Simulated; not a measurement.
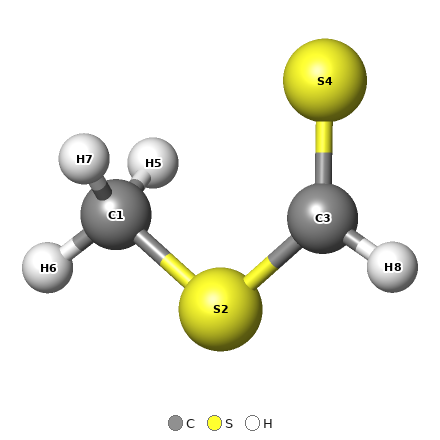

The system is C₂H₄S₂, SMILES CSC=S; the picture shows the reference structure. 
- The first coordinate is: angle C1–S2–C3 (carried through 180); the second: change of the bonds S2–C1, S2–C3, all alike.
- Nothing is relaxed (all other coordinates rigid).
- The scan uses a 9 × 9 grid.
- Points are written as (first, second).
- Energies: kJ/mol, counted from the lowest grid point.
- Energies and slopes of some neighbouring points disagree (a jump in structure or state, or too coarse a mesh).
- Theory: RKS PBE0-D4/def2-TZVP.

Its coordinates:

```yaml
atoms:
  - { symbol: C, position_ang: [-0.4206, 1.0734, -0.3703] }
  - { symbol: S, position_ang: [-0.8484, -0.2080, 0.7989] }
  - { symbol: C, position_ang: [0.3979, -1.3541, 0.5709] }
  - { symbol: S, position_ang: [1.6575, -1.3037, -0.4468] }
  - { symbol: H, position_ang: [-0.4092, 0.6681, -1.3820] }
  - { symbol: H, position_ang: [-1.1838, 1.8456, -0.2767] }
  - { symbol: H, position_ang: [0.5638, 1.4790, -0.1373] }
  - { symbol: H, position_ang: [0.2429, -2.2003, 1.2433] }
```

Range: angle C1–S2–C3 (carried through 180) from 84.7 to 275.3°; change of the bonds S2–C1, S2–C3, all alike from −0.192 to 0.297 Å.

> What will the energy surface look like?

The lowest grid point is at (108.5°, −0.009 Å). Some other grid points that lie below all their computed neighbours, which need not make them true minima: (251.5°, −0.009 Å) (23 kJ/mol higher). The highest grid point, (180.0°, −0.192 Å), lies 450 kJ/mol above the lowest.

```csv
"second ↓, first →",84.7,108.5,132.3,156.2,180.0,203.8,227.7,251.5,275.3
0.297,135,127,188,283,356,294,200,139,147
0.236,104,89,154,255,329,268,168,102,118
0.175,80,55,124,231,307,247,140,70,96
0.114,63,27,99,213,292,231,118,44,85
0.052,59,7,82,204,287,225,105,27,87
−0.009,72,0,78,208,295,231,103,23,109
−0.070,106,10,89,228,320,254,118,37,156
−0.131,168,44,123,270,369,299,155,75,237
−0.192,268,110,187,342,450,375,223,146,363
```

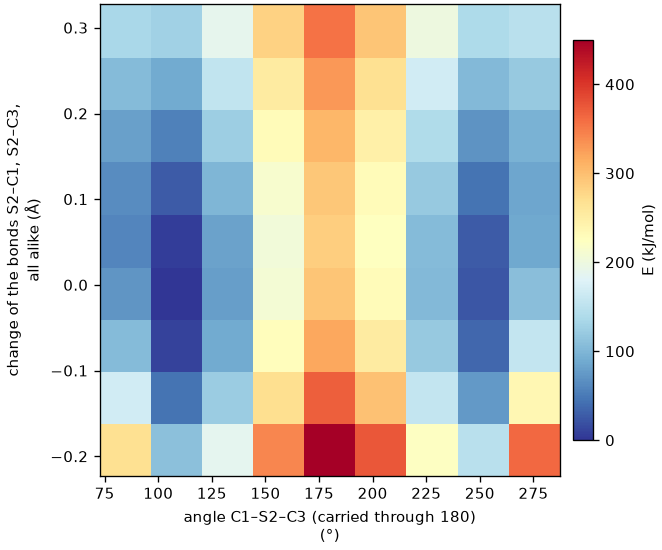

The picture shows one coloured cell a grid point.

Each point was launched as `dft run input.yaml --threads 1 --pin off --max-ram 2560MiB --backend cpu --events-out ev --progress --plain --runs-dir out`. Time for the 81 points that were run: 7.3 min on 1 thread of Intel(R) Xeon(R) Platinum 8488C (Sapphire Rapids), on a shared host.
